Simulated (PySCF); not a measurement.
# H₂O: NMR shieldings

Wanted: NMR shieldings for H₂O (`O`).

Computed with PySCF 2.14.0 and routines of our own; the level stands in each step. Atoms count from 0.

### Step 1. The starting structure

3 atoms, charge 0, multiplicity 1; geometry from: GFN2-xTB.

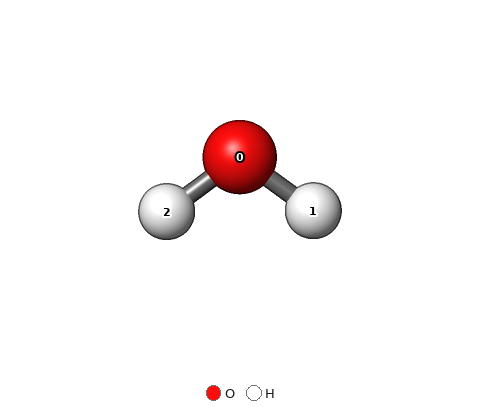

The starting geometry (oxygen red, hydrogen white).

### Step 2. NMR shieldings: PBE/x2c-SVPall-2c, spin–orbit

The job: settings as JSON, then the geometry in Å.

```
{"job": {"xc": "PBE", "basis": "x2c-SVPall-2c", "rel": "so", "kind": "hnmr"}, "charge": 0, "multiplicity": 1}
O      0.004291     0.378521    -0.002555
H     -0.768585    -0.189524    -0.011120
H      0.775774    -0.191535     0.001121
```

With the program's defaults for keys left out, this is: PBE/x2c-SVPall-2c GIAO NMR shielding, X2C with spin-orbit coupling, screened-nuclear two-electron part, Gaussian nuclei, gas phase.

Run with:

```console
> OMP_NUM_THREADS=1 python heavy_run.py task.json out
```

The driver reads the jobs from task.json and runs them one after another.

Log:

```text
spin-free SCF
coarse grid: 2328 points
cycle   1  E = -76.1973865991  dE =  6.888e-02  |g| = 7.714e-01  |ddm| = 1.419e+00
cycle   2  E = -75.9726628883  dE =  2.247e-01  |g| = 1.314e+00  |ddm| = 1.454e+00
cycle   3  E = -76.3066351539  dE = -3.340e-01  |g| = 3.562e-02  |ddm| = 1.029e+00
cycle   4  E = -76.3069050551  dE = -2.699e-04  |g| = 6.577e-03  |ddm| = 2.868e-02
cycle   5  E = -76.3069117930  dE = -6.738e-06  |g| = 9.203e-04  |ddm| = 3.296e-03
final grid: 21952 points
cycle   6  E = -76.3268982603  dE = -1.175e-05  |g| = 4.250e-03  |ddm| = 1.147e-02
cycle   7  E = -76.3268928608  dE =  5.399e-06  |g| = 6.911e-03  |ddm| = 7.105e-03
cycle   8  E = -76.3269013668  dE = -8.506e-06  |g| = 2.327e-04  |ddm| = 4.454e-03
cycle   9  E = -76.3269013782  dE = -1.143e-08  |g| = 8.085e-06  |ddm| = 1.754e-04
cycle  10  E = -76.3269013782  dE = -1.165e-11  |g| = 1.188e-06  |ddm| = 5.810e-06
converged SCF energy = -76.3269013782
two-component SCF
cycle   1  E = -76.3269008412  dE = -7.633e+01  |FDS-SDF| = 1.961e-03
cycle   2  E = -76.3269026601  dE = -1.819e-06  |FDS-SDF| = 5.755e-07
cycle   3  E = -76.3269026601  dE =  5.684e-14  |FDS-SDF| = 7.771e-07
converged, E = -76.3269026601

Field gradients (au) and densities at the nuclei (bohr^-3)
atom        Vxx        Vyy        Vzz        centre      nuclear mean
  0 O      0.1737     1.7032    -1.8769        286.121        286.120
  1 H     -0.2109    -0.2762     0.4871          0.363          0.363
  2 H     -0.2108    -0.2762     0.4870          0.363          0.363

Core orbital energies (eV)
atom   shell        mean    spread

Shielding tensors (ppm)
atom      isotropic    diamagn.    paramagn.     s11        s22        s33       span
  0 O       343.25      377.70      -34.44     320.06     346.40     363.30      43.24
  1 H        31.77       31.38        0.39      24.80      26.59      43.90      19.10
  2 H        31.77       31.38        0.39      24.80      26.59      43.90      19.10
```

It took 0.71 s on 1 thread of Arm Neoverse V2, shared host; peak memory 0.24 GiB.

From this job:

```
                       quantity      value
energy from spin-orbit coupling  0.0000 Eh
```

The fields below are evaluated on a grid from the run's orbitals.

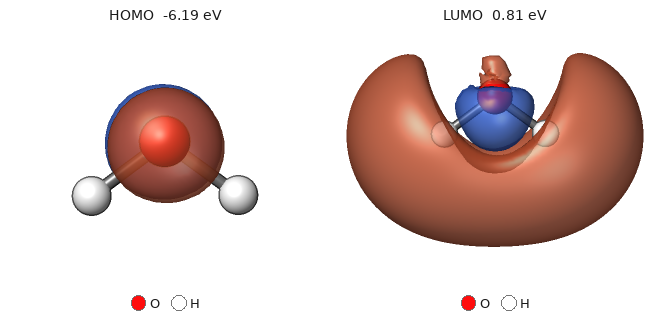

PBE/x2c-SVPall-2c orbitals near the gap, drawn at the value that encloses 70 % of each; the two colours are the two signs.

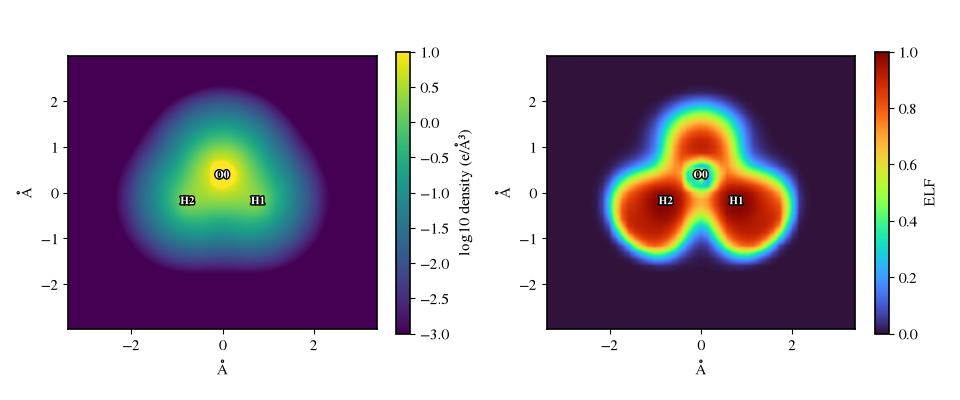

Density (left) and ELF (right) in a plane through or near 3 of the atoms.

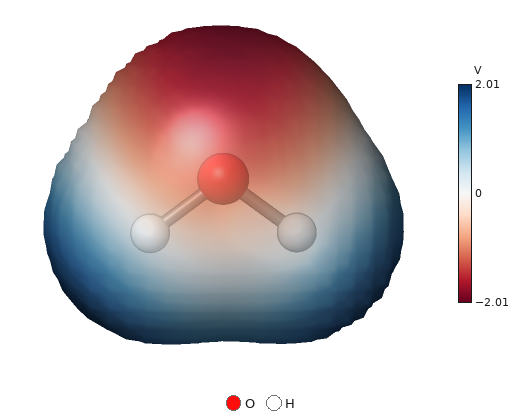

Electrostatic potential on the surface of density 0.002 e/bohr³; red is low, blue high. It runs from -1.87 V near O0 to 2.01 V near H2.

### Step 3. NMR shieldings: PBE/x2c-SVPall-2c, spin-free

The job: settings as JSON, then the geometry in Å.

```
{"job": {"xc": "PBE", "basis": "x2c-SVPall-2c", "rel": "sf", "kind": "hnmr"}, "charge": 0, "multiplicity": 1}
O      0.004291     0.378521    -0.002555
H     -0.768585    -0.189524    -0.011120
H      0.775774    -0.191535     0.001121
```

Method: PBE/x2c-SVPall-2c GIAO NMR shielding, spin-free X2C, Gaussian nuclei, gas phase.

Log:

```text
spin-free SCF
coarse grid: 2328 points
cycle   1  E = -76.1973865991  dE =  6.888e-02  |g| = 7.714e-01  |ddm| = 1.419e+00
cycle   2  E = -75.9726628883  dE =  2.247e-01  |g| = 1.314e+00  |ddm| = 1.454e+00
cycle   3  E = -76.3066351539  dE = -3.340e-01  |g| = 3.562e-02  |ddm| = 1.029e+00
cycle   4  E = -76.3069050551  dE = -2.699e-04  |g| = 6.577e-03  |ddm| = 2.868e-02
cycle   5  E = -76.3069117930  dE = -6.738e-06  |g| = 9.203e-04  |ddm| = 3.296e-03
final grid: 21952 points
cycle   6  E = -76.3268982603  dE = -1.175e-05  |g| = 4.250e-03  |ddm| = 1.147e-02
cycle   7  E = -76.3268928608  dE =  5.399e-06  |g| = 6.911e-03  |ddm| = 7.105e-03
cycle   8  E = -76.3269013668  dE = -8.506e-06  |g| = 2.327e-04  |ddm| = 4.454e-03
cycle   9  E = -76.3269013782  dE = -1.143e-08  |g| = 8.085e-06  |ddm| = 1.754e-04
cycle  10  E = -76.3269013782  dE = -1.165e-11  |g| = 1.188e-06  |ddm| = 5.810e-06
converged SCF energy = -76.3269013782
check of the scalar solution
cycle   1  E = -76.3269013782  dE = -7.633e+01  |FDS-SDF| = 1.188e-06
cycle   2  E = -76.3269013782  dE = -1.990e-13  |FDS-SDF| = 5.575e-07
converged, E = -76.3269013782

Field gradients (au) and densities at the nuclei (bohr^-3)
atom        Vxx        Vyy        Vzz        centre      nuclear mean
  0 O      0.1737     1.7032    -1.8769        286.121        286.120
  1 H     -0.2109    -0.2762     0.4871          0.363          0.363
  2 H     -0.2108    -0.2762     0.4870          0.363          0.363

Core orbital energies (eV)
atom   shell        mean    spread

Shielding tensors (ppm)
atom      isotropic    diamagn.    paramagn.     s11        s22        s33       span
  0 O       343.16      378.85      -35.68     319.57     346.86     363.06      43.49
  1 H        31.71       31.38        0.33      24.74      26.49      43.90      19.16
  2 H        31.71       31.38        0.33      24.74      26.49      43.90      19.16
```

Run time: 0.33 s. Hardware: 1 thread of Arm Neoverse V2, shared host; peak memory 0.24 GiB.

### Step 4. NMR shieldings: PBE/x2c-SVPall-2c in water, spin–orbit

The job: settings as JSON, then the geometry in Å.

```
{"job": {"xc": "PBE", "basis": "x2c-SVPall-2c", "rel": "so", "solvent": "water", "kind": "hnmr"}, "charge": 0, "multiplicity": 1}
O      0.004291     0.378521    -0.002555
H     -0.768585    -0.189524    -0.011120
H      0.775774    -0.191535     0.001121
```

With the program's defaults for keys left out, this is: PBE/x2c-SVPall-2c GIAO NMR shielding, X2C with spin-orbit coupling, screened-nuclear two-electron part, Gaussian nuclei, IEF-PCM water.

Log:

```text
spin-free SCF
coarse grid: 2328 points
cycle   1  E = -76.2143399200  dE =  5.209e-02  |g| = 7.519e-01  |ddm| = 1.418e+00
cycle   2  E = -76.0375836120  dE =  1.768e-01  |g| = 1.221e+00  |ddm| = 1.242e+00
cycle   3  E = -76.3156363476  dE = -2.781e-01  |g| = 2.886e-02  |ddm| = 8.262e-01
cycle   4  E = -76.3157956270  dE = -1.593e-04  |g| = 4.708e-03  |ddm| = 1.855e-02
cycle   5  E = -76.3157991876  dE = -3.561e-06  |g| = 5.965e-04  |ddm| = 2.520e-03
final grid: 21952 points
cycle   6  E = -76.3356993504  dE = -1.267e-05  |g| = 3.787e-03  |ddm| = 1.148e-02
cycle   7  E = -76.3356954272  dE =  3.923e-06  |g| = 6.027e-03  |ddm| = 6.149e-03
cycle   8  E = -76.3357018364  dE = -6.409e-06  |g| = 1.652e-04  |ddm| = 3.695e-03
cycle   9  E = -76.3357018412  dE = -4.840e-09  |g| = 1.441e-05  |ddm| = 9.599e-05
converged SCF energy = -76.3357018412
two-component SCF
cycle   1  E = -76.3357013026  dE = -7.634e+01  |FDS-SDF| = 1.961e-03
cycle   2  E = -76.3357030792  dE = -1.777e-06  |FDS-SDF| = 1.104e-05
cycle   3  E = -76.3357030792  dE =  2.306e-11  |FDS-SDF| = 1.585e-05
converged, E = -76.3357030792

Field gradients (au) and densities at the nuclei (bohr^-3)
atom        Vxx        Vyy        Vzz        centre      nuclear mean
  0 O      0.1290     1.6370    -1.7660        285.961        285.961
  1 H     -0.2074    -0.2715     0.4789          0.356          0.356
  2 H     -0.2073    -0.2715     0.4788          0.356          0.356

Core orbital energies (eV)
atom   shell        mean    spread

Shielding tensors (ppm)
atom      isotropic    diamagn.    paramagn.     s11        s22        s33       span
  0 O       351.57      379.41      -27.84     325.16     353.55     376.02      50.86
  1 H        30.97       31.01       -0.04      23.86      25.15      43.90      20.04
  2 H        30.97       31.01       -0.04      23.86      25.15      43.90      20.04
```

Wall time 0.49 s (1 thread of Arm Neoverse V2, shared host); peak memory 0.24 GiB.

In short:

```
                       quantity      value
energy from spin-orbit coupling  0.0000 Eh
```

### Step 5. NMR shieldings: PBE/x2c-SVPall-2c in water, spin-free

The job: settings as JSON, then the geometry in Å.

```
{"job": {"xc": "PBE", "basis": "x2c-SVPall-2c", "rel": "sf", "solvent": "water", "kind": "hnmr"}, "charge": 0, "multiplicity": 1}
O      0.004291     0.378521    -0.002555
H     -0.768585    -0.189524    -0.011120
H      0.775774    -0.191535     0.001121
```

Level: PBE/x2c-SVPall-2c GIAO NMR shielding, spin-free X2C, Gaussian nuclei, IEF-PCM water.

Log:

```text
spin-free SCF
coarse grid: 2328 points
cycle   1  E = -76.2143399200  dE =  5.209e-02  |g| = 7.519e-01  |ddm| = 1.418e+00
cycle   2  E = -76.0375836120  dE =  1.768e-01  |g| = 1.221e+00  |ddm| = 1.242e+00
cycle   3  E = -76.3156363476  dE = -2.781e-01  |g| = 2.886e-02  |ddm| = 8.262e-01
cycle   4  E = -76.3157956270  dE = -1.593e-04  |g| = 4.708e-03  |ddm| = 1.855e-02
cycle   5  E = -76.3157991876  dE = -3.561e-06  |g| = 5.965e-04  |ddm| = 2.520e-03
final grid: 21952 points
cycle   6  E = -76.3356993504  dE = -1.267e-05  |g| = 3.787e-03  |ddm| = 1.148e-02
cycle   7  E = -76.3356954272  dE =  3.923e-06  |g| = 6.027e-03  |ddm| = 6.149e-03
cycle   8  E = -76.3357018364  dE = -6.409e-06  |g| = 1.652e-04  |ddm| = 3.695e-03
cycle   9  E = -76.3357018412  dE = -4.840e-09  |g| = 1.441e-05  |ddm| = 9.599e-05
converged SCF energy = -76.3357018412
check of the scalar solution
cycle   1  E = -76.3357018412  dE = -7.634e+01  |FDS-SDF| = 1.441e-05
cycle   2  E = -76.3357018412  dE = -1.739e-11  |FDS-SDF| = 1.093e-05
converged, E = -76.3357018412

Field gradients (au) and densities at the nuclei (bohr^-3)
atom        Vxx        Vyy        Vzz        centre      nuclear mean
  0 O      0.1290     1.6371    -1.7660        285.961        285.961
  1 H     -0.2074    -0.2715     0.4789          0.356          0.356
  2 H     -0.2073    -0.2715     0.4788          0.356          0.356

Core orbital energies (eV)
atom   shell        mean    spread

Shielding tensors (ppm)
atom      isotropic    diamagn.    paramagn.     s11        s22        s33       span
  0 O       351.57      380.56      -28.99     324.80     353.96     375.96      51.16
  1 H        30.92       31.01       -0.10      23.80      25.05      43.90      20.10
  2 H        30.92       31.01       -0.09      23.80      25.05      43.90      20.10
```

Wall time 0.34 s (1 thread of Arm Neoverse V2, shared host); peak memory 0.24 GiB.

### Step 6. NMR shieldings: PBE/x2c-SVPall-2c in dichloromethane, spin–orbit

The job: settings as JSON, then the geometry in Å.

```
{"job": {"xc": "PBE", "basis": "x2c-SVPall-2c", "rel": "so", "solvent": "dichloromethane", "kind": "hnmr"}, "charge": 0, "multiplicity": 1}
O      0.004291     0.378521    -0.002555
H     -0.768585    -0.189524    -0.011120
H      0.775774    -0.191535     0.001121
```

With the program's defaults for keys left out, this is: PBE/x2c-SVPall-2c GIAO NMR shielding, X2C with spin-orbit coupling, screened-nuclear two-electron part, Gaussian nuclei, IEF-PCM dichloromethane.

Log:

```text
spin-free SCF
coarse grid: 2328 points
cycle   1  E = -76.2119818389  dE =  5.443e-02  |g| = 7.544e-01  |ddm| = 1.419e+00
cycle   2  E = -76.0301764828  dE =  1.818e-01  |g| = 1.232e+00  |ddm| = 1.264e+00
cycle   3  E = -76.3142838787  dE = -2.841e-01  |g| = 2.965e-02  |ddm| = 8.472e-01
cycle   4  E = -76.3144538305  dE = -1.700e-04  |g| = 4.950e-03  |ddm| = 1.955e-02
cycle   5  E = -76.3144577498  dE = -3.919e-06  |g| = 6.355e-04  |ddm| = 2.634e-03
final grid: 21952 points
cycle   6  E = -76.3343709742  dE = -1.257e-05  |g| = 3.843e-03  |ddm| = 1.149e-02
cycle   7  E = -76.3343668911  dE =  4.083e-06  |g| = 6.130e-03  |ddm| = 6.263e-03
cycle   8  E = -76.3343735312  dE = -6.640e-06  |g| = 1.725e-04  |ddm| = 3.784e-03
cycle   9  E = -76.3343735367  dE = -5.411e-09  |g| = 1.412e-05  |ddm| = 1.036e-04
converged SCF energy = -76.3343735367
two-component SCF
cycle   1  E = -76.3343729982  dE = -7.633e+01  |FDS-SDF| = 1.961e-03
cycle   2  E = -76.3343747808  dE = -1.783e-06  |FDS-SDF| = 1.153e-05
cycle   3  E = -76.3343747807  dE =  2.782e-11  |FDS-SDF| = 1.699e-05
converged, E = -76.3343747807

Field gradients (au) and densities at the nuclei (bohr^-3)
atom        Vxx        Vyy        Vzz        centre      nuclear mean
  0 O      0.1351     1.6472    -1.7824        285.985        285.984
  1 H     -0.2079    -0.2722     0.4801          0.357          0.357
  2 H     -0.2078    -0.2722     0.4800          0.357          0.357

Core orbital energies (eV)
atom   shell        mean    spread

Shielding tensors (ppm)
atom      isotropic    diamagn.    paramagn.     s11        s22        s33       span
  0 O       350.47      379.16      -28.69     324.46     352.56     374.38      49.91
  1 H        31.09       31.07        0.02      24.00      25.36      43.91      19.90
  2 H        31.09       31.07        0.02      24.00      25.36      43.90      19.90
```

Wall time 0.48 s (1 thread of Arm Neoverse V2, shared host); peak memory 0.24 GiB.

In short:

```
                       quantity      value
energy from spin-orbit coupling  0.0000 Eh
```

### Step 7. NMR shieldings: PBE/x2c-SVPall-2c in dichloromethane, spin-free

The job: settings as JSON, then the geometry in Å.

```
{"job": {"xc": "PBE", "basis": "x2c-SVPall-2c", "rel": "sf", "solvent": "dichloromethane", "kind": "hnmr"}, "charge": 0, "multiplicity": 1}
O      0.004291     0.378521    -0.002555
H     -0.768585    -0.189524    -0.011120
H      0.775774    -0.191535     0.001121
```

With the program's defaults for keys left out, this is: PBE/x2c-SVPall-2c GIAO NMR shielding, spin-free X2C, Gaussian nuclei, IEF-PCM dichloromethane.

Log:

```text
spin-free SCF
coarse grid: 2328 points
cycle   1  E = -76.2119818389  dE =  5.443e-02  |g| = 7.544e-01  |ddm| = 1.419e+00
cycle   2  E = -76.0301764828  dE =  1.818e-01  |g| = 1.232e+00  |ddm| = 1.264e+00
cycle   3  E = -76.3142838787  dE = -2.841e-01  |g| = 2.965e-02  |ddm| = 8.472e-01
cycle   4  E = -76.3144538305  dE = -1.700e-04  |g| = 4.950e-03  |ddm| = 1.955e-02
cycle   5  E = -76.3144577498  dE = -3.919e-06  |g| = 6.355e-04  |ddm| = 2.634e-03
final grid: 21952 points
cycle   6  E = -76.3343709742  dE = -1.257e-05  |g| = 3.843e-03  |ddm| = 1.149e-02
cycle   7  E = -76.3343668911  dE =  4.083e-06  |g| = 6.130e-03  |ddm| = 6.263e-03
cycle   8  E = -76.3343735312  dE = -6.640e-06  |g| = 1.725e-04  |ddm| = 3.784e-03
cycle   9  E = -76.3343735367  dE = -5.411e-09  |g| = 1.412e-05  |ddm| = 1.036e-04
converged SCF energy = -76.3343735367
check of the scalar solution
cycle   1  E = -76.3343735367  dE = -7.633e+01  |FDS-SDF| = 1.412e-05
cycle   2  E = -76.3343735367  dE = -1.359e-11  |FDS-SDF| = 1.140e-05
converged, E = -76.3343735367

Field gradients (au) and densities at the nuclei (bohr^-3)
atom        Vxx        Vyy        Vzz        centre      nuclear mean
  0 O      0.1351     1.6472    -1.7824        285.984        285.984
  1 H     -0.2079    -0.2722     0.4801          0.357          0.357
  2 H     -0.2078    -0.2722     0.4800          0.357          0.357

Core orbital energies (eV)
atom   shell        mean    spread

Shielding tensors (ppm)
atom      isotropic    diamagn.    paramagn.     s11        s22        s33       span
  0 O       350.46      380.31      -29.85     324.09     352.98     374.30      50.21
  1 H        31.04       31.07       -0.03      23.94      25.26      43.90      19.96
  2 H        31.03       31.07       -0.03      23.94      25.26      43.90      19.96
```

Wall time 0.33 s (1 thread of Arm Neoverse V2, shared host); peak memory 0.24 GiB.

### Step 8. Shieldings side by side

```
                                                     run     O0    H1    H2    time
                   step 2, PBE/x2c-SVPall-2c, spin–orbit  343.3  31.8  31.8  0.71 s
                    step 3, PBE/x2c-SVPall-2c, spin-free  343.2  31.7  31.7  0.33 s
          step 4, PBE/x2c-SVPall-2c in water, spin–orbit  351.6  31.0  31.0  0.49 s
           step 5, PBE/x2c-SVPall-2c in water, spin-free  351.6  30.9  30.9  0.34 s
step 6, PBE/x2c-SVPall-2c in dichloromethane, spin–orbit  350.5  31.1  31.1  0.48 s
 step 7, PBE/x2c-SVPall-2c in dichloromethane, spin-free  350.5  31.0  31.0  0.33 s
```

### Step 9. Results

```
                                                                                  quantity                           value
                   energy from spin-orbit coupling (step 2, PBE/x2c-SVPall-2c, spin–orbit)                       0.0000 Eh
                                        shieldings (step 2, PBE/x2c-SVPall-2c, spin–orbit)  O0 343.3, H1 31.8, H2 31.8 ppm
                                                     surface potential, least and greatest              -1.87 V and 2.01 V
                                         shieldings (step 3, PBE/x2c-SVPall-2c, spin-free)  O0 343.2, H1 31.7, H2 31.7 ppm
          energy from spin-orbit coupling (step 4, PBE/x2c-SVPall-2c in water, spin–orbit)                       0.0000 Eh
                               shieldings (step 4, PBE/x2c-SVPall-2c in water, spin–orbit)  O0 351.6, H1 31.0, H2 31.0 ppm
                                shieldings (step 5, PBE/x2c-SVPall-2c in water, spin-free)  O0 351.6, H1 30.9, H2 30.9 ppm
energy from spin-orbit coupling (step 6, PBE/x2c-SVPall-2c in dichloromethane, spin–orbit)                       0.0000 Eh
                     shieldings (step 6, PBE/x2c-SVPall-2c in dichloromethane, spin–orbit)  O0 350.5, H1 31.1, H2 31.1 ppm
                      shieldings (step 7, PBE/x2c-SVPall-2c in dichloromethane, spin-free)  O0 350.5, H1 31.0, H2 31.0 ppm
```

In words: In step 2, O0 has the widest tensor, 43 ppm. O0 moves most between the runs, by 8 ppm; the labels say what changes from run to run.
